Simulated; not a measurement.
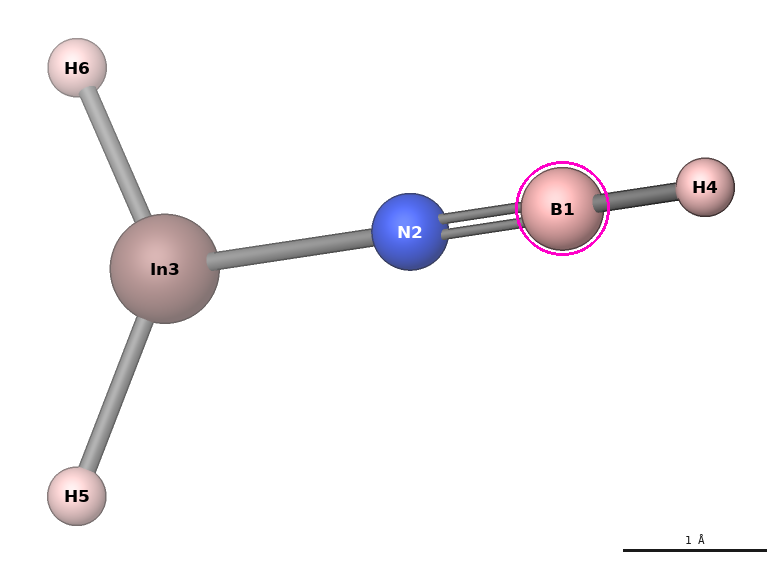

Orthographic view. Atoms fade into the background with distance from the viewer. Computed geometry: PBE0-D4/def2-TZVP optimisation. No frequency run is at hand to confirm it as a minimum.

### Name the neighbours of the circled atom.

The circled atom is B1; it is bonded to N2, H4.

### What is the shortest path along bonds from the circled atom to H6?

B1–N2–In3–H6, 3 bonds; through space the two are 4.28 Å apart.

### Which atom is nearest the viewer?

H4, 1.5 Å in front of the mean position.

### Which atom is farthest from the viewer?

H6, 1.4 Å behind the mean position.

Timing: the PBE0-D4/def2-TZVP relaxation behind this (6 atoms in its input) needed 15 s of wall time on 2 threads of Arm Neoverse V1. The host was shared with other jobs. The program was a development build.
